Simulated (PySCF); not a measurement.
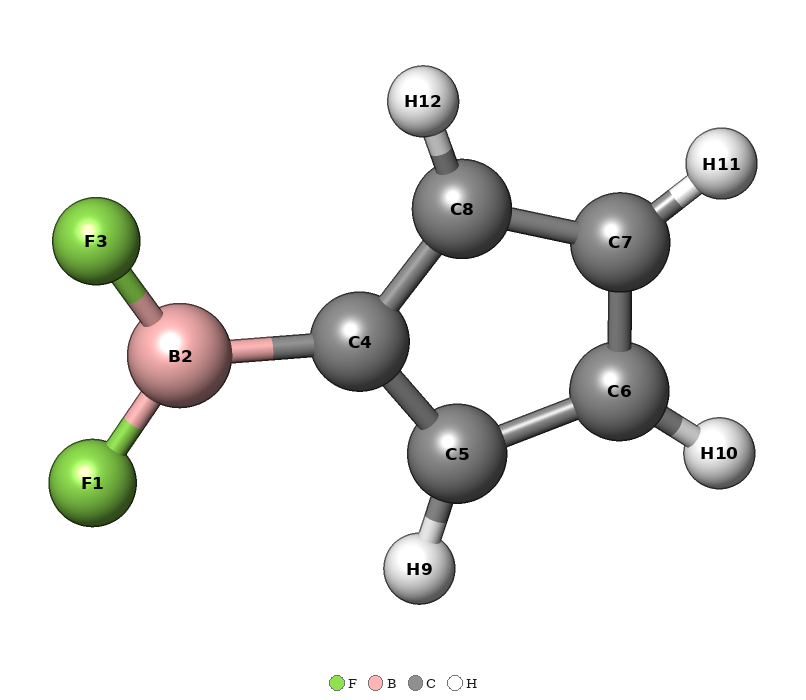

State: neutral, doublet. The computed structure is the end point of a GFN2-xTB optimisation. No frequency run is at hand to confirm it as a minimum. Method: UKS B3LYP, pcH-1 on B C F H, non-relativistic (PySCF 2.14.0). Fermi-contact and spin-dipolar terms alone, no spin-orbit part.

### Which nucleus has the largest dipolar (anisotropic) hyperfine coupling?

13C at C8: principal values −46.1, −44.5, 90.7 MHz.

List the isotropic and dipolar parts for the nuclei with the largest dipolar parts, one of each equivalent set. Atoms whose distances differ by more than 0.02 Å in this geometry are listed apart.

```
atom  isotope  a_iso (MHz)  dipolar part (MHz)
  C8      13C         45.3  −46.1, −44.5, 90.7
  C5      13C         28.3  −35.3, −33.6, 68.8
  C6      13C          7.4  −20.6, −19.1, 39.7
 H12       1H        −38.1   −22.6, −1.7, 24.3
  H9       1H        −29.6   −17.7, −2.1, 19.8
  C4      13C        −27.9     −14.9, 7.3, 7.5
 H10       1H        −17.7   −11.3, −2.6, 13.9
  F1      19F         −3.0     −11.9, 4.9, 6.9
```

The geometry is semi-empirical. Around B such bond lengths and angles can be off by a tenth of an ångström or more and by several degrees, and values that hang on the shape move with them.

Time and hardware: the PySCF run behind this (12 atoms in its input) took 48 s (wall time) on one thread of Arm Neoverse V1, with a peak memory of 0.87 GiB. The host was shared, so the time is rough.
